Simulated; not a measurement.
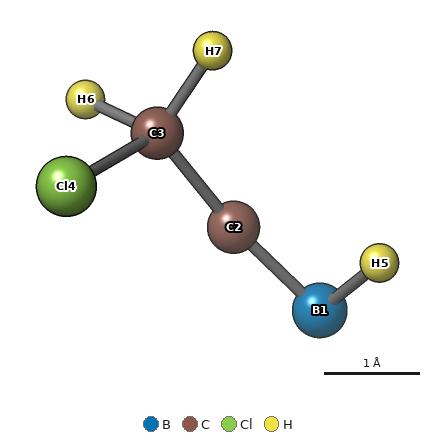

Fig. 1: The starting structure (ball-and-stick view, seen at a tilt; atoms are numbered from 1 in the order of the input). Bond lengths as drawn: B–C 1.36 Å, B–H 1.26 Å, C–C 1.43 Å, C–Cl 1.86 Å and C–H 1.10 Å.

## C2H3BCl: molecular dynamics (part 1 of 4)

The run: molecular dynamics of C2H3BCl, multiplicity 2. Method and program: UKS B3LYP/cc-pVDZ.

It belongs to a series of runs on one base structure; here: dynamics from the highest image of the converged band. Figures and captions count atoms from 1; the log counts them from 0 in places.

### Input file
```yaml
crystal:
  periodic: [false, false, false]
  atoms:
    - { symbol: B, position_ang: [-1.738904, 0.417305, -1.039721] }
    - { symbol: C, position_ang: [-0.732108, 0.115298, -0.184469] }
    - { symbol: C, position_ang: [0.458015, -0.110774, 0.578756] }
    - { symbol: Cl, position_ang: [1.33638, -1.718409, 0.281552] }
    - { symbol: H, position_ang: [-0.724569, 0.745116, -1.709863] }
    - { symbol: H, position_ang: [0.184044, -0.117578, 1.646569] }
    - { symbol: H, position_ang: [1.21715, 0.669042, 0.427176] }
magnetization:
  spin_polarized: true
  initial_magnetization: 1
basis:
  gaussian: { orbitals: cc-pVDZ }
hamiltonian:
  xc: b3lyp
md:
  timestep: 0.5
  n_steps: 200
  ensemble: nve
  temperature: 100.0
  initial_velocities: maxwell_boltzmann
  seed: 11994
```

Hardware: 2 threads of Intel Xeon (Sapphire Rapids), 16 GiB of memory available, shared host.

Run as:
```bash
dft run input.yaml --threads 2 --pin off --max-ram 3072MiB --backend cpu --events-out ev --progress --plain --runs-dir out
```

### The program's output
```
Engine: dft, x86_64-unknown-linux-gnu
Functional definition: B3LYP
  parameter a0 = 0.2
  parameter ax = 0.72
  parameter ac = 0.81
  exchange = (1 - a0 - ax)*slater_x + ax*b88_x + a0*exact_x
  correlation = (1 - ac)*vwn_rpa_c + ac*lyp_c
824 factors; integrals over basis functions are off by at most 4.2e-4 eV
mean field evaluation 1: about -15312.5600 eV, gradient 2.9e1 eV
mean field evaluation 2: about -15304.4712 eV, gradient 4.7e1 eV
mean field evaluation 4: about -15317.5255 eV, gradient 2.6e0 eV
mean field evaluation 8: about -15317.6198 eV, gradient 1.3e-1 eV
mean field evaluation 16: about -15317.6203 eV, gradient 1.1e-3 eV
mean field -15317.62033115 eV, -562.9121645139 hartree, gradient 4.3e-5 eV, S^2 0.759214; 2 other end points of the search recorded, 0 dependent functions left out
the calculation of the forces begins
reference -15317.62056484 eV, -562.9121731019 hartree; 19, 18 occupied and 56, 57 virtual orbitals, 824 factors
md step     0: t =     0.00 fs  T =   100.0 K  F+E_penalty+E_count = -15317.62033115 eV  E_kin = 0.064630 eV  conserved = -15317.55570115 eV  (44 SCF iters)
these checks for a lower state are left out or cut short: starts, cluster_reference, orbital_swaps, neighbouring_geometries, increment
824 factors; integrals over basis functions are off by at most 4.1e-4 eV
mean field evaluation 32: about -15317.6194 eV, gradient 2.6e-5 eV
mean field -15317.61941688 eV, -562.9121309150 hartree, gradient 2.6e-5 eV, S^2 0.759175; 0 other end points of the search recorded, 0 dependent functions left out
the calculation of the forces begins
reference -15317.61965050 eV, -562.9121395003 hartree; 19, 18 occupied and 56, 57 virtual orbitals, 824 factors
md step     1: t =     0.50 fs  T =    98.6 K  F+E_penalty+E_count = -15317.61941688 eV  E_kin = 0.063726 eV  conserved = -15317.55569094 eV  (31 SCF iters)
[... from here on the SCF iterations and repeated set-up lines of each step are left out, up to the last step ...]
md step     2: t =     1.00 fs  T =    94.8 K  F+E_penalty+E_count = -15317.61689865 eV  E_kin = 0.061238 eV  conserved = -15317.55566071 eV  (30 SCF iters)
md step     3: t =     1.50 fs  T =    89.2 K  F+E_penalty+E_count = -15317.61325788 eV  E_kin = 0.057640 eV  conserved = -15317.55561808 eV  (30 SCF iters)
md step     4: t =     2.00 fs  T =    82.9 K  F+E_penalty+E_count = -15317.60916493 eV  E_kin = 0.053589 eV  conserved = -15317.55557580 eV  (29 SCF iters)
md step     5: t =     2.50 fs  T =    77.0 K  F+E_penalty+E_count = -15317.60528196 eV  E_kin = 0.049736 eV  conserved = -15317.55554613 eV  (31 SCF iters)
md step     6: t =     3.00 fs  T =    72.0 K  F+E_penalty+E_count = -15317.60207058 eV  E_kin = 0.046533 eV  conserved = -15317.55553715 eV  (31 SCF iters)
md step     7: t =     3.50 fs  T =    68.3 K  F+E_penalty+E_count = -15317.59967525 eV  E_kin = 0.044127 eV  conserved = -15317.55554780 eV  (31 SCF iters)
md step     8: t =     4.00 fs  T =    65.5 K  F+E_penalty+E_count = -15317.59793395 eV  E_kin = 0.042364 eV  conserved = -15317.55557011 eV  (32 SCF iters)
md step     9: t =     4.50 fs  T =    63.3 K  F+E_penalty+E_count = -15317.59649968 eV  E_kin = 0.040907 eV  conserved = -15317.55559286 eV  (32 SCF iters)
md step    10: t =     5.00 fs  T =    61.0 K  F+E_penalty+E_count = -15317.59501510 eV  E_kin = 0.039409 eV  conserved = -15317.55560618 eV  (31 SCF iters)
md step    11: t =     5.50 fs  T =    58.3 K  F+E_penalty+E_count = -15317.59326610 eV  E_kin = 0.037661 eV  conserved = -15317.55560519 eV  (31 SCF iters)
md step    12: t =     6.00 fs  T =    55.2 K  F+E_penalty+E_count = -15317.59125998 eV  E_kin = 0.035669 eV  conserved = -15317.55559088 eV  (32 SCF iters)
md step    13: t =     6.50 fs  T =    52.1 K  F+E_penalty+E_count = -15317.58921309 eV  E_kin = 0.033645 eV  conserved = -15317.55556854 eV  (32 SCF iters)
md step    14: t =     7.00 fs  T =    49.4 K  F+E_penalty+E_count = -15317.58746811 eV  E_kin = 0.031922 eV  conserved = -15317.55554600 eV  (31 SCF iters)
md step    15: t =     7.50 fs  T =    47.7 K  F+E_penalty+E_count = -15317.58637536 eV  E_kin = 0.030845 eV  conserved = -15317.55553027 eV  (32 SCF iters)
md step    16: t =     8.00 fs  T =    47.4 K  F+E_penalty+E_count = -15317.58617969 eV  E_kin = 0.030653 eV  conserved = -15317.55552638 eV  (32 SCF iters)
md step    17: t =     8.50 fs  T =    48.6 K  F+E_penalty+E_count = -15317.58694042 eV  E_kin = 0.031404 eV  conserved = -15317.55553606 eV  (32 SCF iters)
md step    18: t =     9.00 fs  T =    51.0 K  F+E_penalty+E_count = -15317.58850366 eV  E_kin = 0.032946 eV  conserved = -15317.55555739 eV  (32 SCF iters)
md step    19: t =     9.50 fs  T =    54.1 K  F+E_penalty+E_count = -15317.59053321 eV  E_kin = 0.034948 eV  conserved = -15317.55558503 eV  (33 SCF iters)
md step    20: t =    10.00 fs  T =    57.2 K  F+E_penalty+E_count = -15317.59259523 eV  E_kin = 0.036984 eV  conserved = -15317.55561155 eV  (31 SCF iters)
md step    21: t =    10.50 fs  T =    59.8 K  F+E_penalty+E_count = -15317.59427735 eV  E_kin = 0.038648 eV  conserved = -15317.55562896 eV  (31 SCF iters)
md step    22: t =    11.00 fs  T =    61.4 K  F+E_penalty+E_count = -15317.59531275 eV  E_kin = 0.039681 eV  conserved = -15317.55563153 eV  (32 SCF iters)
md step    23: t =    11.50 fs  T =    62.0 K  F+E_penalty+E_count = -15317.59566798 eV  E_kin = 0.040050 eV  conserved = -15317.55561812 eV  (31 SCF iters)
md step    24: t =    12.00 fs  T =    61.8 K  F+E_penalty+E_count = -15317.59555778 eV  E_kin = 0.039964 eV  conserved = -15317.55559345 eV  (33 SCF iters)
md step    25: t =    12.50 fs  T =    61.6 K  F+E_penalty+E_count = -15317.59536933 eV  E_kin = 0.039802 eV  conserved = -15317.55556703 eV  (32 SCF iters)
md step    26: t =    13.00 fs  T =    61.8 K  F+E_penalty+E_count = -15317.59551446 eV  E_kin = 0.039965 eV  conserved = -15317.55554947 eV  (32 SCF iters)
md step    27: t =    13.50 fs  T =    63.0 K  F+E_penalty+E_count = -15317.59626587 eV  E_kin = 0.040718 eV  conserved = -15317.55554785 eV  (45 SCF iters)
md step    28: t =    14.00 fs  T =    65.1 K  F+E_penalty+E_count = -15317.59764863 eV  E_kin = 0.042086 eV  conserved = -15317.55556229 eV  (32 SCF iters)
md step    29: t =    14.50 fs  T =    67.9 K  F+E_penalty+E_count = -15317.59943877 eV  E_kin = 0.043853 eV  conserved = -15317.55558568 eV  (33 SCF iters)
md step    30: t =    15.00 fs  T =    70.7 K  F+E_penalty+E_count = -15317.60127139 eV  E_kin = 0.045664 eV  conserved = -15317.55560731 eV  (32 SCF iters)
md step    31: t =    15.50 fs  T =    73.0 K  F+E_penalty+E_count = -15317.60280826 eV  E_kin = 0.047191 eV  conserved = -15317.55561695 eV  (32 SCF iters)
md step    32: t =    16.00 fs  T =    74.7 K  F+E_penalty+E_count = -15317.60389500 eV  E_kin = 0.048286 eV  conserved = -15317.55560931 eV  (32 SCF iters)
md step    33: t =    16.50 fs  T =    75.9 K  F+E_penalty+E_count = -15317.60464620 eV  E_kin = 0.049061 eV  conserved = -15317.55558513 eV  (32 SCF iters)
md step    34: t =    17.00 fs  T =    77.2 K  F+E_penalty+E_count = -15317.60543712 eV  E_kin = 0.049887 eV  conserved = -15317.55555003 eV  (32 SCF iters)
md step    35: t =    17.50 fs  T =    79.4 K  F+E_penalty+E_count = -15317.60681659 eV  E_kin = 0.051304 eV  conserved = -15317.55551266 eV  (32 SCF iters)
md step    36: t =    18.00 fs  T =    83.4 K  F+E_penalty+E_count = -15317.60937588 eV  E_kin = 0.053895 eV  conserved = -15317.55548122 eV  (32 SCF iters)
md step    37: t =    18.50 fs  T =    90.0 K  F+E_penalty+E_count = -15317.61361760 eV  E_kin = 0.058156 eV  conserved = -15317.55546201 eV  (32 SCF iters)
md step    38: t =    19.00 fs  T =    99.6 K  F+E_penalty+E_count = -15317.61985566 eV  E_kin = 0.064398 eV  conserved = -15317.55545806 eV  (32 SCF iters)
md step    39: t =    19.50 fs  T =   112.5 K  F+E_penalty+E_count = -15317.62816750 eV  E_kin = 0.072699 eV  conserved = -15317.55546865 eV  (32 SCF iters)
md step    40: t =    20.00 fs  T =   128.3 K  F+E_penalty+E_count = -15317.63840617 eV  E_kin = 0.082917 eV  conserved = -15317.55548961 eV  (32 SCF iters)
md step    41: t =    20.50 fs  T =   146.6 K  F+E_penalty+E_count = -15317.65026798 eV  E_kin = 0.094754 eV  conserved = -15317.55551424 eV  (31 SCF iters)
md step    42: t =    21.00 fs  T =   166.9 K  F+E_penalty+E_count = -15317.66340057 eV  E_kin = 0.107866 eV  conserved = -15317.55553494 eV  (32 SCF iters)
md step    43: t =    21.50 fs  T =   188.7 K  F+E_penalty+E_count = -15317.67752470 eV  E_kin = 0.121979 eV  conserved = -15317.55554550 eV  (31 SCF iters)
md step    44: t =    22.00 fs  T =   212.0 K  F+E_penalty+E_count = -15317.69253255 eV  E_kin = 0.136989 eV  conserved = -15317.55554376 eV  (30 SCF iters)
md step    45: t =    22.50 fs  T =   236.7 K  F+E_penalty+E_count = -15317.70852157 eV  E_kin = 0.152988 eV  conserved = -15317.55553376 eV  (31 SCF iters)
md step    46: t =    23.00 fs  T =   263.4 K  F+E_penalty+E_count = -15317.72573205 eV  E_kin = 0.170206 eV  conserved = -15317.55552617 eV  (40 SCF iters)
md step    47: t =    23.50 fs  T =   292.2 K  F+E_penalty+E_count = -15317.74438360 eV  E_kin = 0.188848 eV  conserved = -15317.55553595 eV  (39 SCF iters)
md step    48: t =    24.00 fs  T =   323.2 K  F+E_penalty+E_count = -15317.76444756 eV  E_kin = 0.208870 eV  conserved = -15317.55557784 eV  (39 SCF iters)
md step    49: t =    24.50 fs  T =   355.5 K  F+E_penalty+E_count = -15317.78542703 eV  E_kin = 0.229766 eV  conserved = -15317.55566073 eV  (40 SCF iters)
md step    50: t =    25.00 fs  T =   387.5 K  F+E_penalty+E_count = -15317.80622980 eV  E_kin = 0.250446 eV  conserved = -15317.55578336 eV  (40 SCF iters)
md step    51: t =    25.50 fs  T =   416.6 K  F+E_penalty+E_count = -15317.82519824 eV  E_kin = 0.269265 eV  conserved = -15317.55593280 eV  (39 SCF iters)
md step    52: t =    26.00 fs  T =   439.8 K  F+E_penalty+E_count = -15317.84031865 eV  E_kin = 0.284234 eV  conserved = -15317.55608482 eV  (39 SCF iters)
md step    53: t =    26.50 fs  T =   454.0 K  F+E_penalty+E_count = -15317.84959638 eV  E_kin = 0.293389 eV  conserved = -15317.55620691 eV  (39 SCF iters)
md step    54: t =    27.00 fs  T =   456.9 K  F+E_penalty+E_count = -15317.85155415 eV  E_kin = 0.295293 eV  conserved = -15317.55626156 eV  (56 SCF iters)
md step    55: t =    27.50 fs  T =   448.0 K  F+E_penalty+E_count = -15317.84578300 eV  E_kin = 0.289568 eV  conserved = -15317.55621525 eV  (39 SCF iters)
md step    56: t =    28.00 fs  T =   429.1 K  F+E_penalty+E_count = -15317.83340177 eV  E_kin = 0.277346 eV  conserved = -15317.55605546 eV  (39 SCF iters)
md step    57: t =    28.50 fs  T =   404.4 K  F+E_penalty+E_count = -15317.81718556 eV  E_kin = 0.261377 eV  conserved = -15317.55580860 eV  (40 SCF iters)
md step    58: t =    29.00 fs  T =   379.9 K  F+E_penalty+E_count = -15317.80110844 eV  E_kin = 0.245561 eV  conserved = -15317.55554758 eV  (40 SCF iters)
md step    59: t =    29.50 fs  T =   361.8 K  F+E_penalty+E_count = -15317.78922317 eV  E_kin = 0.233853 eV  conserved = -15317.55537056 eV  (40 SCF iters)
md step    60: t =    30.00 fs  T =   354.1 K  F+E_penalty+E_count = -15317.78421020 eV  E_kin = 0.228858 eV  conserved = -15317.55535235 eV  (40 SCF iters)
md step    61: t =    30.50 fs  T =   357.1 K  F+E_penalty+E_count = -15317.78629918 eV  E_kin = 0.230801 eV  conserved = -15317.55549835 eV  (40 SCF iters)
md step    62: t =    31.00 fs  T =   367.4 K  F+E_penalty+E_count = -15317.79321164 eV  E_kin = 0.237473 eV  conserved = -15317.55573908 eV  (40 SCF iters)
md step    63: t =    31.50 fs  T =   379.4 K  F+E_penalty+E_count = -15317.80120382 eV  E_kin = 0.245234 eV  conserved = -15317.55597007 eV  (40 SCF iters)
md step    64: t =    32.00 fs  T =   387.6 K  F+E_penalty+E_count = -15317.80663804 eV  E_kin = 0.250532 eV  conserved = -15317.55610562 eV  (40 SCF iters)
md step    65: t =    32.50 fs  T =   388.7 K  F+E_penalty+E_count = -15317.80729663 eV  E_kin = 0.251185 eV  conserved = -15317.55611141 eV  (41 SCF iters)
md step    66: t =    33.00 fs  T =   382.1 K  F+E_penalty+E_count = -15317.80294888 eV  E_kin = 0.246946 eV  conserved = -15317.55600271 eV  (41 SCF iters)
md step    67: t =    33.50 fs  T =   370.3 K  F+E_penalty+E_count = -15317.79515700 eV  E_kin = 0.239331 eV  conserved = -15317.55582566 eV  (40 SCF iters)
md step    68: t =    34.00 fs  T =   357.4 K  F+E_penalty+E_count = -15317.78659704 eV  E_kin = 0.230964 eV  conserved = -15317.55563293 eV  (33 SCF iters)
md step    69: t =    34.50 fs  T =   347.8 K  F+E_penalty+E_count = -15317.78024034 eV  E_kin = 0.224771 eV  conserved = -15317.55546960 eV  (32 SCF iters)
md step    70: t =    35.00 fs  T =   345.5 K  F+E_penalty+E_count = -15317.77864143 eV  E_kin = 0.223277 eV  conserved = -15317.55536454 eV  (33 SCF iters)
md step    71: t =    35.50 fs  T =   353.0 K  F+E_penalty+E_count = -15317.78346642 eV  E_kin = 0.228137 eV  conserved = -15317.55532928 eV  (33 SCF iters)
md step    72: t =    36.00 fs  T =   371.2 K  F+E_penalty+E_count = -15317.79528534 eV  E_kin = 0.239922 eV  conserved = -15317.55536287 eV  (33 SCF iters)
md step    73: t =    36.50 fs  T =   399.4 K  F+E_penalty+E_count = -15317.81357293 eV  E_kin = 0.258116 eV  conserved = -15317.55545704 eV  (33 SCF iters)
md step    74: t =    37.00 fs  T =   435.2 K  F+E_penalty+E_count = -15317.83683785 eV  E_kin = 0.281238 eV  conserved = -15317.55560031 eV  (33 SCF iters)
md step    75: t =    37.50 fs  T =   475.1 K  F+E_penalty+E_count = -15317.86281728 eV  E_kin = 0.307039 eV  conserved = -15317.55577808 eV  (32 SCF iters)
md step    76: t =    38.00 fs  T =   514.9 K  F+E_penalty+E_count = -15317.88873215 eV  E_kin = 0.332763 eV  conserved = -15317.55596936 eV  (41 SCF iters)
md step    77: t =    38.50 fs  T =   550.1 K  F+E_penalty+E_count = -15317.91165155 eV  E_kin = 0.355510 eV  conserved = -15317.55614108 eV  (41 SCF iters)
md step    78: t =    39.00 fs  T =   576.8 K  F+E_penalty+E_count = -15317.92903170 eV  E_kin = 0.372785 eV  conserved = -15317.55624703 eV  (41 SCF iters)
md step    79: t =    39.50 fs  T =   592.9 K  F+E_penalty+E_count = -15317.93942276 eV  E_kin = 0.383183 eV  conserved = -15317.55623998 eV  (41 SCF iters)
md step    80: t =    40.00 fs  T =   598.9 K  F+E_penalty+E_count = -15317.94316341 eV  E_kin = 0.387069 eV  conserved = -15317.55609479 eV  (40 SCF iters)
md step    81: t =    40.50 fs  T =   598.6 K  F+E_penalty+E_count = -15317.94269646 eV  E_kin = 0.386857 eV  conserved = -15317.55583906 eV  (41 SCF iters)
md step    82: t =    41.00 fs  T =   598.0 K  F+E_penalty+E_count = -15317.94207976 eV  E_kin = 0.386516 eV  conserved = -15317.55556395 eV  (41 SCF iters)
md step    83: t =    41.50 fs  T =   603.7 K  F+E_penalty+E_count = -15317.94557092 eV  E_kin = 0.390179 eV  conserved = -15317.55539187 eV  (42 SCF iters)
md step    84: t =    42.00 fs  T =   619.5 K  F+E_penalty+E_count = -15317.95579094 eV  E_kin = 0.400383 eV  conserved = -15317.55540746 eV  (58 SCF iters)
md step    85: t =    42.50 fs  T =   645.0 K  F+E_penalty+E_count = -15317.97247296 eV  E_kin = 0.416871 eV  conserved = -15317.55560193 eV  (42 SCF iters)
md step    86: t =    43.00 fs  T =   675.7 K  F+E_penalty+E_count = -15317.99259845 eV  E_kin = 0.436721 eV  conserved = -15317.55587795 eV  (40 SCF iters)
md step    87: t =    43.50 fs  T =   705.1 K  F+E_penalty+E_count = -15318.01184073 eV  E_kin = 0.455727 eV  conserved = -15317.55611334 eV  (40 SCF iters)
md step    88: t =    44.00 fs  T =   727.5 K  F+E_penalty+E_count = -15318.02640855 eV  E_kin = 0.470181 eV  conserved = -15317.55622747 eV  (41 SCF iters)
md step    89: t =    44.50 fs  T =   739.8 K  F+E_penalty+E_count = -15318.03431248 eV  E_kin = 0.478106 eV  conserved = -15317.55620656 eV  (41 SCF iters)
md step    90: t =    45.00 fs  T =   742.0 K  F+E_penalty+E_count = -15318.03564842 eV  E_kin = 0.479562 eV  conserved = -15317.55608601 eV  (41 SCF iters)
md step    91: t =    45.50 fs  T =   736.8 K  F+E_penalty+E_count = -15318.03211639 eV  E_kin = 0.476198 eV  conserved = -15317.55591865 eV  (41 SCF iters)
md step    92: t =    46.00 fs  T =   728.0 K  F+E_penalty+E_count = -15318.02624170 eV  E_kin = 0.470493 eV  conserved = -15317.55574896 eV  (41 SCF iters)
md step    93: t =    46.50 fs  T =   719.6 K  F+E_penalty+E_count = -15318.02067925 eV  E_kin = 0.465074 eV  conserved = -15317.55560477 eV  (41 SCF iters)
md step    94: t =    47.00 fs  T =   715.2 K  F+E_penalty+E_count = -15318.01775013 eV  E_kin = 0.462250 eV  conserved = -15317.55549986 eV  (41 SCF iters)
md step    95: t =    47.50 fs  T =   717.5 K  F+E_penalty+E_count = -15318.01918568 eV  E_kin = 0.463744 eV  conserved = -15317.55544183 eV  (41 SCF iters)
md step    96: t =    48.00 fs  T =   728.1 K  F+E_penalty+E_count = -15318.02597958 eV  E_kin = 0.470542 eV  conserved = -15317.55543723 eV  (40 SCF iters)
md step    97: t =    48.50 fs  T =   747.0 K  F+E_penalty+E_count = -15318.03827112 eV  E_kin = 0.482778 eV  conserved = -15317.55549288 eV  (40 SCF iters)
md step    98: t =    49.00 fs  T =   773.1 K  F+E_penalty+E_count = -15318.05524293 eV  E_kin = 0.499630 eV  conserved = -15317.55561250 eV  (40 SCF iters)
md step    99: t =    49.50 fs  T =   803.5 K  F+E_penalty+E_count = -15318.07508589 eV  E_kin = 0.519296 eV  conserved = -15317.55578973 eV  (41 SCF iters)
md step   100: t =    50.00 fs  T =   834.2 K  F+E_penalty+E_count = -15318.09513572 eV  E_kin = 0.539136 eV  conserved = -15317.55599924 eV  (40 SCF iters)
md step   101: t =    50.50 fs  T =   860.5 K  F+E_penalty+E_count = -15318.11230575 eV  E_kin = 0.556115 eV  conserved = -15317.55619104 eV  (41 SCF iters)
md step   102: t =    51.00 fs  T =   878.2 K  F+E_penalty+E_count = -15318.12388809 eV  E_kin = 0.567594 eV  conserved = -15317.55629410 eV  (41 SCF iters)
md step   103: t =    51.50 fs  T =   885.6 K  F+E_penalty+E_count = -15318.12863419 eV  E_kin = 0.572394 eV  conserved = -15317.55624030 eV  (41 SCF iters)
md step   104: t =    52.00 fs  T =   884.6 K  F+E_penalty+E_count = -15318.12773054 eV  E_kin = 0.571721 eV  conserved = -15317.55600941 eV  (41 SCF iters)
md step   105: t =    52.50 fs  T =   880.9 K  F+E_penalty+E_count = -15318.12500038 eV  E_kin = 0.569328 eV  conserved = -15317.55567220 eV  (41 SCF iters)
md step   106: t =    53.00 fs  T =   882.5 K  F+E_penalty+E_count = -15318.12573407 eV  E_kin = 0.570347 eV  conserved = -15317.55538757 eV  (40 SCF iters)
```

The B3LYP/cc-pVDZ dynamics run behind this (7 atoms in its input) took 5.3 min on 2 threads of Intel Xeon Platinum 8488C (Sapphire Rapids). The machine was shared, and the program was a development build.
